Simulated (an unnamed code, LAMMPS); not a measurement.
# How settings change the result for Na+ FSI- in dimethoxyethane and ethylene carbonate and a fluorinated ether (TTE) at 350 K (144 atoms), part 5 of 5

Aim: see how far forces, energy, pressure and gap of Na+ FSI- in dimethoxyethane and ethylene carbonate and a fluorinated ether (TTE) at 350 K (144 atoms) move when the settings change, and what each change costs. A setting counts as converged where the r.m.s. difference of forces stays under 1 % of the r.m.s. force.

unnamed code; Kohn-Sham DFT, PBE+D4, PAW (set soft_2), plane waves.

The cell: 36 F, 34 C, 22 O, 44 H, 2 N, 4 S and 2 Na. The network of contacts between molecules at the start is that of the classical potential that made the cell. The density was typed from a rule of thumb and may lie off the real one at this temperature. The Brillouin zone is sampled at Γ only, in a cell whose shortest periodic width is 12 Å.

So far. Step 10 (Norm-conserving potentials (1320 eV)): Forces differ from the reference by 34 meV/Å r.m.s., 3.8 % of their size; the pressure by +0.12 GPa and the gap by -0.020 eV. It took 2.3 min and 17 cycles; the reference's time can't be set against it, since the two runs asked for unlike analyses. Step 11 (Spin polarised): Forces differ from the reference by 0.015 meV/Å r.m.s., 0.0017 % of their size.

## 13. What the reference run shows (continued)

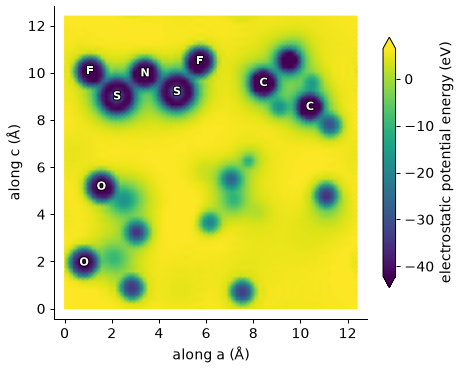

Electrostatic potential energy in the ac plane at fractional y = 0.129, with atoms of C and O and N and S and F within 0.2 Å of it. With pseudopotentials it is smooth inside the atoms' cores, unlike the true potential. The map starts off the cell's origin, so that atoms lie inside it.

Mean intrinsic-atomic-orbital charges: C +0.19, F -0.30, H +0.19, N -1.02, Na +0.78, O -0.57 e.

## 14. Local order

These statistics describe the geometry on which the runs were made.

Density 1.47 g/cm³, 13.26 Å³ an atom.

g(r), total and by pair (bins of 0.2 Å):

```
r (Å)  total   H-H   H-F    H-C   H-O   H-S   H-N
 1.00   1.85  0.00  0.00  12.85  0.00  0.00  0.00
 1.20   0.96  0.00  0.00   6.00  0.00  0.00  0.00
 1.40   2.59  0.00  0.00   0.00  0.00  0.00  0.00
 1.60   0.66  1.14  0.00   0.00  0.00  0.00  0.00
 1.80   0.47  4.80  0.14   0.00  0.00  0.00  0.00
 2.00   0.87  0.00  1.80   0.71  5.07  0.00  0.00
 2.20   1.44  0.96  0.78   2.89  1.85  0.00  0.00
 2.40   1.66  1.74  1.50   0.69  0.55  0.00  0.00
 2.60   0.99  1.28  1.48   0.88  1.26  0.00  1.25
 2.80   0.93  1.09  1.24   1.32  1.00  0.00  0.00
 3.00   0.63  1.38  0.36   0.63  0.62  1.50  0.94
 3.20   0.80  0.93  0.98   0.50  1.00  1.73  0.00
 3.40   0.88  0.81  0.88   0.79  1.36  0.76  0.76
 3.60   0.78  0.60  0.88   0.75  0.79  1.33  1.35
 3.80   1.02  1.20  0.89   1.08  0.81  1.20  1.83
 4.00   0.90  0.59  0.63   1.05  0.84  1.33  0.52
 4.20   0.90  0.67  0.94   0.92  1.07  0.97  2.46
 4.40   0.97  1.25  0.93   0.93  0.81  1.09  0.45
 4.60   1.12  1.22  0.88   1.01  1.11  0.82  1.64
 4.80   1.07  1.29  1.08   0.94  1.19  1.11  0.77
 5.00   1.04  0.72  0.88   1.06  1.07  0.69  2.05
 5.20   1.06  0.87  1.08   1.09  1.16  1.45  1.28
 5.40   1.06  1.24  1.00   0.96  0.91  1.03  0.59
 5.60   1.03  0.80  0.99   1.14  1.03  1.50  1.09
 5.80   1.05  0.97  1.18   0.99  0.93  1.14  0.52
 6.00   0.92  0.96  0.84   0.91  0.82  1.20  0.98
```

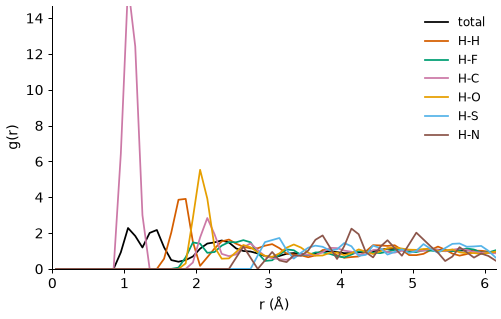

Pair distribution functions, lightly smoothed, with peaks cut at 14.

The surroundings of S130, which bears the longest force, nearest first, numbered as they follow in the input and with coordinates relative to it.

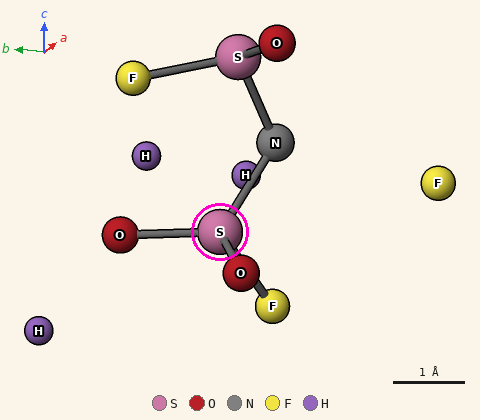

The atoms of the table, within 3.2 Å (arrows a, b, c point along x, y, z); some may hide others; the central atom is ringed.

```
atom      x      y      z  distance (Å)  intrinsic-atomic-orbital charge (e)     Fx     Fy  Fz (eV/Å)
S130   0.00   0.00   0.00          0.00                                 2.32  -2.31   0.50      -3.81
O132  -0.14   1.45  -0.15          1.46                                -0.87   0.55  -0.81      -0.23
O131  -1.23  -0.76  -0.20          1.46                                -0.88   0.63   0.36       0.89
N125   1.02  -0.47   1.08          1.56                                -1.02   0.54   0.18      -0.33
F133   0.82  -0.50  -1.27          1.59                                -0.49   0.87   0.14      -0.33
S126   0.46  -0.11   2.46          2.51                                 2.40   0.16  -0.66       3.32
F129  -0.41   1.16   2.26          2.57                                -0.48  -1.44   1.82      -0.14
H104  -2.36   0.26   1.73          2.94                                 0.15  -0.94  -0.69       0.34
 H80   3.09   0.72  -0.07          3.17                                 0.19  -0.03  -0.31       0.49
 H51  -2.36   1.88  -1.00          3.18                                 0.21  -0.26   0.46      -0.87
 F60   0.94  -2.94   0.75          3.18                                -0.27  -0.99  -1.06       1.17
O128  -0.50  -1.04   3.02          3.23                                -0.90   0.33  -0.52      -0.19
```

## 15. What came out

```json
{"free energy per atom": "-403.7256 eV/atom", "pressure": "2.393 GPa", "r.m.s. force component": "0.8909 eV/Å", "gap (highest filled to lowest empty level)": "4.276 eV", "wall time of the 9 DFT runs": "14 min"}
```

**Reading.** Tightening the reference moves its forces by 0.53 % with a cutoff of 600 eV and 9.0e-4 % with the preset high at the same cutoff, within the tolerance. No finished run tests a denser k-mesh on its own, so convergence there is open. Of the other numerical variants, support functions medium (0.62 %) stays within 1 % of the reference. Functional revPBE+D4 (15 %), functional BLYP+D4 (21 %) and functional HSE06+D4 (46 %) is in doubt, since the dispersion model switches parameters near this geometry. The change to norm-conserving potentials (1320 eV) moves the forces by 34 meV/Å r.m.s. (3.8 %). Left aside here: functional revPBE+D4 (132 meV/Å), functional BLYP+D4 (191 meV/Å), functional HSE06+D4 (411 meV/Å) and spin polarised (0.015 meV/Å). At 144 atoms the run with support functions medium takes roughly 5.5 times the time of plane waves (whose run also made extra analyses, so the like-for-like ratio is larger), in 18 SCF cycles against 11. In energy the support functions at preset levels lie below plane waves at 420 eV. Their grid holds more waves than that cutoff, so part of the difference is likely the reference's own basis error.

Filled and empty levels are parted by 4.28 eV (at Γ alone); a semilocal functional tends to put such gaps too low. In a disordered cell it changes from sample to sample and from frame to frame.

**Limits.** In the spin-polarised runs the search for a state of lower energy was switched off. The force components of 0.89 eV/Å r.m.s. come partly from thermal motion and partly from the difference between the classical potential and DFT, above all in bond lengths inside molecules. The program warns that the dispersion model switches its C6 values near this geometry, which can put artefacts into forces and pressure. The pressure of 2.4 GPa is that of one thermal frame, in which the classical model's bond lengths enter as well as the volume, without the kinetic term and with the strain of bonds inside molecules.

Wall times in the study that this comes from, which may hold more runs than are used here (NaH22C17S2NO11F18, 144 atoms), on shared hosts:

| program | run | level | k-mesh | cutoff | hardware | runs | wall time |
| --- | --- | --- | --- | --- | --- | --- | --- |
| unnamed code | SCF and DOS | PBE+D4 | 1×1×1 | 420 eV | 8 threads of Arm Neoverse V1 | 2 | 26 to 32 s each |
| unnamed code | SCF and DOS | PBE+D4, medium-accuracy support functions | 1×1×1 | 631 eV | 8 threads of Arm Neoverse V1 | 1 | 2.4 min |
| unnamed code | SCF and DOS | revPBE+D4 | 1×1×1 | 420 eV | 8 threads of Arm Neoverse V1 | 1 | 25 s |
| unnamed code | SCF and DOS | BLYP+D4 | 1×1×1 | 420 eV | 8 threads of Arm Neoverse V1 | 1 | 37 s |
| unnamed code | SCF and DOS | PBE+D4 | 1×1×1 | 600 eV | 8 threads of Arm Neoverse V1 | 1 | 41 s |
| unnamed code | SCF and DOS | HSE06+D4 | 1×1×1 | 420 eV | 8 threads of Arm Neoverse V1 | 1 | 6.7 min |
| unnamed code | SCF and DOS | PBE+D4 | 1×1×1 | 1320 eV | 8 threads of Arm Neoverse V1 | 1 | 2.3 min |
| unnamed code | SCF and DOS | PBE+D4, spin-polarised | 1×1×1 | 420 eV | 8 threads of Arm Neoverse V1 | 1 | 26 s |

[Logs are printed without paths, hosts, clocks, repeated set-up lines and the standing remarks that a program may print on its own settings, such as how far it seeks lower states.]

[Hosts, paths, dates, database ids (printed as entryN), source tags and the programs' standing remarks are cut or masked in the printed files.]
